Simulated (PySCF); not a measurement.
# Run report: SnNH2F3, geometry relaxation (part 1 of 2)

- system: SnNH2F3
- method: PBE0/def2-TZVP, RKS, dispersion D4, core potentials def2-svp (PySCF 2.14.0)

The geometry: force field. Figures and captions count atoms from 1; the log counts them from 0 in places.

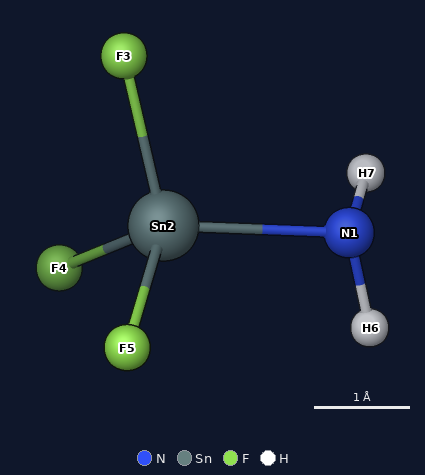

*The starting structure (ball-and-stick view, seen at a tilt; atoms are numbered from 1 in the order of the input). Sticks mark near contacts.*

Bond lengths as drawn: F–Sn 1.89 to 1.95 Å, H–N 1.05 to 1.11 Å and N–Sn 2.01 Å.

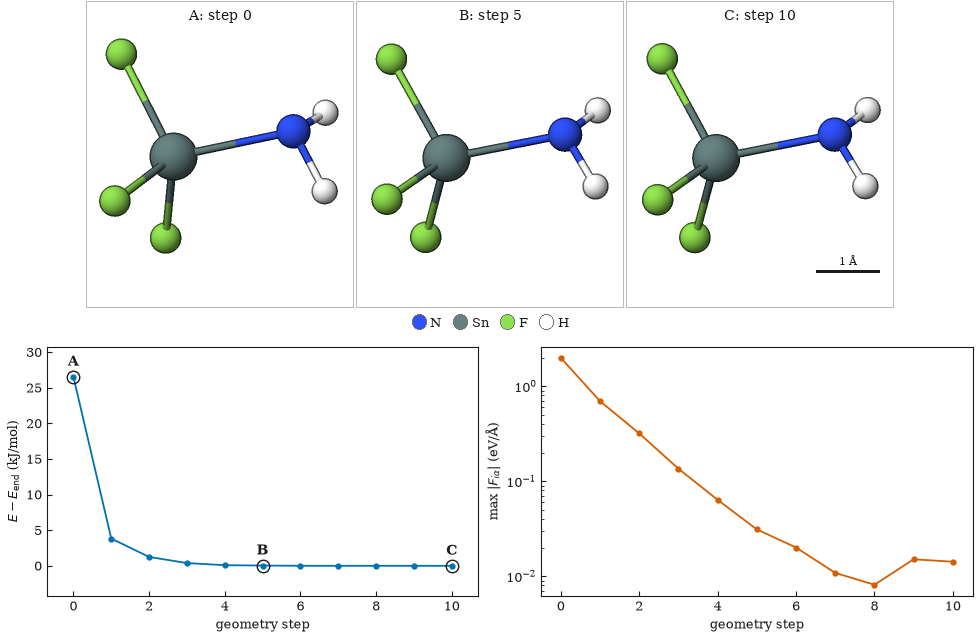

*Frames of the relaxation (ball-and-stick view, seen at a tilt) above the curves, on which the letters mark them (steps are counted from 0).*

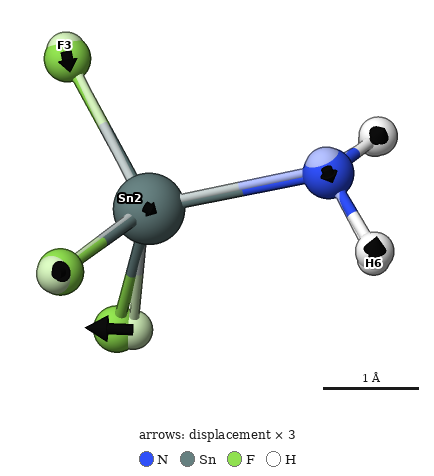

*Start (faint) and end (solid) with the displacements as black arrows, magnified 3 times (ball-and-stick view, seen at a tilt). The two geometries are laid on each other by the best rigid fit.*

After 10 geometry steps the energy has fallen by 26.5 kJ/mol. Largest force component: 2 eV/Å at the start, 0.014 eV/Å at the end. The largest move after the best rigid fit is that of F4, 0.17 Å. By element the largest moves are F 0.17 Å, H 0.10 Å, N 0.06 Å, Sn 0.05 Å. Distances before and after: N1–H6 1.105 → 1.013 Å, Sn2–F5 1.954 → 1.889 Å, Sn2–F3 1.924 → 1.889 Å, N1–H7 1.046 → 1.013 Å. Among the angles that change: H6–N1–H7 102.5° → 108.7°, N1–Sn2–F4 112.0° → 117.9°, Sn2–N1–H6 108.1° → 112.6°. (Atoms are counted from 1 in the order of the input.)

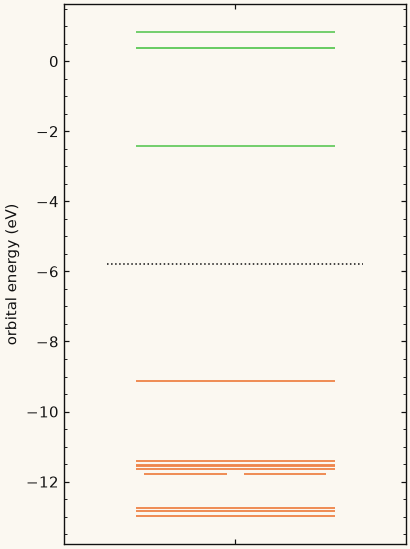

*Orbital energies near the frontier; the dotted line parts filled from empty levels, and levels within 0.02 eV of each other stand side by side.*

Highest filled −9.13 eV, lowest empty −2.43 eV, 6.70 eV apart.

These pictures come from the run below.

Input (job.py):
```python
from pyscf import gto, dft
from pyscf.geomopt.geometric_solver import kernel as optimise

system = gto.M(
    atom='input.xyz',
    spin=0,
    basis='def2-tzvp',
    charge=0,
    max_memory=1860,
    verbose=3,
    ecp={'Sn': 'def2-svp'},
)

ks = dft.RKS(system, xc='pbe0')
ks = ks.density_fit(auxbasis='def2-universal-jkfit')
ks.disp = 'd4'
ks.max_cycle = 100
ks.grids.level = 4
ks.conv_tol = 1e-09
converged, mol_eq = optimise(ks, maxsteps=100)
print('converged:', converged)
print(mol_eq.tostring())

ks.reset(mol_eq)
system = mol_eq
ks.kernel()
e_final = ks.e_tot
print('E(%s) = %.9f' % ('PBE0', e_final))
```

File input.xyz:
```
7

N     -0.416900     1.067200     0.670500
Sn     0.414500    -0.536200    -0.212200
F      0.846100    -1.822700     1.151800
F     -0.746900    -1.331800    -1.473500
F      2.030100     0.009600    -1.167100
H     -0.742800     1.765900    -0.121600
H     -1.322800     0.779900     1.106400
```

Launch command:
```bash
OMP_NUM_THREADS=1 python job.py
```

The program's output:
```
#|     Arguments passed to driver run_optimizer():      |#
customengine              <pyscf.geomopt.geometric_solver.PySCFEngine object>
maxiter                   100
----------------------------------------------------------
Custom engine selected.
Bonds will be generated from interatomic distances less than 1.20 times sum of covalent radii
21 internal coordinates being used (instead of 21 Cartesians)
Internal coordinate system (atoms numbered from 1):
Distance 1-2
Distance 1-6
Distance 1-7
Distance 2-3
Distance 2-4
Distance 2-5
Angle 2-1-6
Angle 2-1-7
Angle 6-1-7
Angle 1-2-3
Angle 1-2-4
Angle 1-2-5
Angle 3-2-4
Angle 3-2-5
Angle 4-2-5
Dihedral 6-1-2-3
Dihedral 6-1-2-4
Dihedral 6-1-2-5
Dihedral 7-1-2-3
Dihedral 7-1-2-4
Dihedral 7-1-2-5
Translation-X 1-7
Translation-Y 1-7
Translation-Z 1-7
Rotation-A 1-7
Rotation-B 1-7
Rotation-C 1-7
<class 'geometric.internal.Distance'> : 6
<class 'geometric.internal.Angle'> : 9
<class 'geometric.internal.Dihedral'> : 6
<class 'geometric.internal.TranslationX'> : 1
<class 'geometric.internal.TranslationY'> : 1
<class 'geometric.internal.TranslationZ'> : 1
<class 'geometric.internal.RotationA'> : 1
<class 'geometric.internal.RotationB'> : 1
<class 'geometric.internal.RotationC'> : 1
> ===== Optimization Info: ====
> Job type: Energy minimization
> Maximum number of optimization cycles: 100
> Initial / maximum trust radius (Angstrom): 0.100 / 0.300
> Convergence Criteria:
> Will converge when all 5 criteria are reached:
>  |Delta-E| < 1.00e-06
>  RMS-Grad  < 3.00e-04
>  Max-Grad  < 4.50e-04
>  RMS-Disp  < 1.20e-03
>  Max-Disp  < 1.80e-03
> === End Optimization Info ===

Geometry optimization cycle 1
Cartesian coordinates (Angstrom)
 Atom        New coordinates             dX        dY        dZ
   N  -0.416900   1.067200   0.670500    0.000000 -0.000000  0.000000
  Sn   0.414500  -0.536200  -0.212200    0.000000  0.000000  0.000000
   F   0.846100  -1.822700   1.151800   -0.000000  0.000000  0.000000
   F  -0.746900  -1.331800  -1.473500    0.000000  0.000000  0.000000
   F   2.030100   0.009600  -1.167100    0.000000 -0.000000  0.000000
   H  -0.742800   1.765900  -0.121600    0.000000  0.000000  0.000000
   H  -1.322800   0.779900   1.106400    0.000000  0.000000  0.000000

WARN: Mole.unit (angstrom) is changed to Bohr

converged SCF energy = -569.701540692554
--------------- DFRKS_Scanner gradients ---------------
         x                y                z
0 N     0.0348389763    -0.0277644778     0.0335324370
1 Sn    -0.0214894109    -0.0093652317    -0.0048621789
2 F     0.0024999062    -0.0093879557     0.0145077382
3 F    -0.0008978392     0.0048077421     0.0027290687
4 F     0.0234628558     0.0106420497    -0.0139748226
5 H    -0.0191541528     0.0348540239    -0.0387497240
6 H    -0.0192801373    -0.0036774747     0.0066592556
----------------------------------------------
cycle 1: E = -569.701540693  dE = -569.702  norm(grad) = 0.0915985
Step    0 : Gradient = 3.462e-02/5.576e-02 (rms/max) Energy = -569.7015406926
Hessian Eigenvalues: 2.30000e-02 5.00000e-02 5.00000e-02 ... 2.50000e-01 3.30965e-01 4.04974e-01

Geometry optimization cycle 2
Cartesian coordinates (Angstrom)
 Atom        New coordinates             dX        dY        dZ
   N  -0.423090   1.082354   0.658470   -0.006190  0.015154 -0.012030
  Sn   0.402668  -0.510971  -0.208160   -0.011832  0.025229  0.004040
   F   0.847372  -1.777231   1.100599    0.001272  0.045469 -0.051201
   F  -0.710654  -1.370108  -1.484093    0.036246 -0.038308 -0.010593
   F   1.952969  -0.018587  -1.116997   -0.077131 -0.028187  0.050103
   H  -0.708254   1.722648  -0.078037    0.034546 -0.043252  0.043563
   H  -1.298243   0.795744   1.094240    0.024557  0.015844 -0.012160
converged SCF energy = -569.710192401023
--------------- DFRKS_Scanner gradients ---------------
         x                y                z
0 N     0.0070914625     0.0012361096     0.0032997600
1 Sn     0.0135816557    -0.0043107933    -0.0033600115
2 F    -0.0023967305     0.0068452050    -0.0040741228
3 F    -0.0011139156     0.0018346267     0.0002525867
4 F    -0.0120825708    -0.0022080943     0.0072387155
5 H    -0.0024585333    -0.0031913994    -0.0004145070
6 H    -0.0025625075    -0.0001975274    -0.0029707146
----------------------------------------------
cycle 2: E = -569.710192401  dE = -0.00865171  norm(grad) = 0.0242075
Step    1 : Displace = 5.852e-02/9.497e-02 (rms/max) Trust = 1.000e-01 (=) Grad = 9.150e-03/1.464e-02 (rms/max) E (change) = -569.7101924010 (-8.652e-03) Quality = 0.941
Hessian Eigenvalues: 2.30000e-02 4.99975e-02 5.00000e-02 ... 2.50131e-01 3.36590e-01 4.01920e-01

Geometry optimization cycle 3
Cartesian coordinates (Angstrom)
 Atom        New coordinates             dX        dY        dZ
   N  -0.444148   1.088876   0.652422   -0.021057  0.006523 -0.006048
  Sn   0.392091  -0.509684  -0.209970   -0.010576  0.001287 -0.001809
   F   0.849927  -1.796807   1.097038    0.002555 -0.019576 -0.003562
   F  -0.694710  -1.399733  -1.489812    0.015944 -0.029625 -0.005720
   F   1.973324  -0.024873  -1.133564    0.020355 -0.006286 -0.016566
   H  -0.712340   1.751049  -0.062609   -0.004086  0.028401  0.015428
   H  -1.305057   0.813825   1.115321   -0.006814  0.018081  0.021081
converged SCF energy = -569.711174531113
--------------- DFRKS_Scanner gradients ---------------
         x                y                z
0 N     0.0001009714     0.0062085984     0.0010432617
1 Sn    -0.0000686912    -0.0037067834    -0.0008425214
2 F     0.0001242157    -0.0001832620     0.0015776238
3 F    -0.0015847967     0.0004752372    -0.0008525236
4 F     0.0024984784     0.0013043422    -0.0014482540
5 H    -0.0004505402    -0.0044430068     0.0027414503
6 H    -0.0005896971     0.0003196936    -0.0021869347
----------------------------------------------
cycle 3: E = -569.711174531  dE = -0.00098213  norm(grad) = 0.0101408
Step    2 : Displace = 2.621e-02/3.434e-02 (rms/max) Trust = 1.414e-01 (+) Grad = 3.833e-03/6.296e-03 (rms/max) E (change) = -569.7111745311 (-9.821e-04) Quality = 1.045
Hessian Eigenvalues: 2.29989e-02 4.27623e-02 4.99999e-02 ... 3.03416e-01 3.45200e-01 4.02092e-01

Geometry optimization cycle 4
Cartesian coordinates (Angstrom)
 Atom        New coordinates             dX        dY        dZ
   N  -0.454716   1.084926   0.643395   -0.010569 -0.003950 -0.009027
  Sn   0.383238  -0.505545  -0.212019   -0.008853  0.004139 -0.002049
   F   0.849800  -1.800219   1.084974   -0.000127 -0.003412 -0.012063
   F  -0.675676  -1.421448  -1.492506    0.019034 -0.021715 -0.002694
   F   1.966155  -0.027976  -1.131763   -0.007170 -0.003102  0.001801
   H  -0.709737   1.775184  -0.057909    0.002603  0.024135  0.004700
   H  -1.303342   0.819317   1.132998    0.001715  0.005492  0.017677
converged SCF energy = -569.711502545646
--------------- DFRKS_Scanner gradients ---------------
         x                y                z
0 N     0.0009181862     0.0011086110     0.0026392590
1 Sn    -0.0013417463    -0.0011336112    -0.0006512923
2 F     0.0004522703    -0.0007640513     0.0010540331
3 F    -0.0003676200     0.0006037314     0.0000739242
4 F     0.0015720351     0.0003682236    -0.0008898398
5 H    -0.0007208773     0.0004548968    -0.0016069148
6 H    -0.0005333109    -0.0006937024    -0.0005646083
----------------------------------------------
cycle 4: E = -569.711502546  dE = -0.000328015  norm(grad) = 0.00476903
Step    3 : Displace = 1.818e-02/2.901e-02 (rms/max) Trust = 2.000e-01 (+) Grad = 1.803e-03/3.006e-03 (rms/max) E (change) = -569.7115025456 (-3.280e-04) Quality = 1.310
Hessian Eigenvalues: 2.29785e-02 2.59601e-02 4.99993e-02 ... 2.96896e-01 3.96815e-01 4.16830e-01

Geometry optimization cycle 5
Cartesian coordinates (Angstrom)
 Atom        New coordinates             dX        dY        dZ
   N  -0.464746   1.080440   0.633141   -0.010030 -0.004487 -0.010254
  Sn   0.376367  -0.502546  -0.217144   -0.006871  0.002999 -0.005125
   F   0.848234  -1.797973   1.073110   -0.001567  0.002246 -0.011865
   F  -0.654163  -1.447064  -1.500058    0.021513 -0.025616 -0.007552
   F   1.958852  -0.024579  -1.129750   -0.007303  0.003397  0.002013
   H  -0.706973   1.791238  -0.046282    0.002764  0.016054  0.011628
   H  -1.301191   0.831095   1.148246    0.002151  0.011778  0.015248
converged SCF energy = -569.711616358035
--------------- DFRKS_Scanner gradients ---------------
         x                y                z
0 N    -0.0002801583     0.0012392510    -0.0000560254
1 Sn    -0.0002448198     0.0004100944     0.0004145097
2 F     0.0002617112    -0.0001102445    -0.0004078764
3 F    -0.0000351016    -0.0000244757    -0.0000013022
4 F     0.0000421652    -0.0005584131     0.0000603060
5 H     0.0002127642    -0.0006267936     0.0001761681
6 H    -0.0000177882    -0.0004285895    -0.0001358207
----------------------------------------------
cycle 5: E = -569.711616358  dE = -0.000113812  norm(grad) = 0.00180417
Step    4 : Displace = 1.856e-02/3.287e-02 (rms/max) Trust = 2.828e-01 (+) Grad = 6.819e-04/1.272e-03 (rms/max) E (change) = -569.7116163580 (-1.138e-04) Quality = 1.058
Hessian Eigenvalues: 2.11959e-02 2.30433e-02 4.99987e-02 ... 3.10572e-01 3.99268e-01 4.21039e-01

Geometry optimization cycle 6
Cartesian coordinates (Angstrom)
 Atom        New coordinates             dX        dY        dZ
   N  -0.466527   1.076921   0.629574   -0.001781 -0.003519 -0.003567
  Sn   0.376197  -0.502662  -0.220659   -0.000170 -0.000117 -0.003515
   F   0.846952  -1.795045   1.073165   -0.001282  0.002928  0.000055
   F  -0.646295  -1.453799  -1.504911    0.007868 -0.006735 -0.004854
   F   1.957368  -0.015162  -1.129980   -0.001484  0.009417 -0.000230
   H  -0.706403   1.795552  -0.043464    0.000570  0.004314  0.002817
   H  -1.299750   0.834198   1.152353    0.001442  0.003103  0.004106
converged SCF energy = -569.711636096653
--------------- DFRKS_Scanner gradients ---------------
         x                y                z
0 N     0.0000759153    -0.0000455138     0.0001632320
1 Sn    -0.0000957076     0.0006049667     0.0003417061
2 F     0.0001863876    -0.0000885381    -0.0003319968
3 F    -0.0000460987    -0.0000850286     0.0000092544
4 F    -0.0000840840    -0.0004654311     0.0001471067
5 H    -0.0000655718     0.0001257595    -0.0002387822
6 H    -0.0000404537    -0.0001301342    -0.0000392226
```

Timing: the PySCF run behind this (7 atoms in its input) took 13 min (wall time) on one thread of AMD EPYC (Zen 3). The host was shared, so the time is rough.
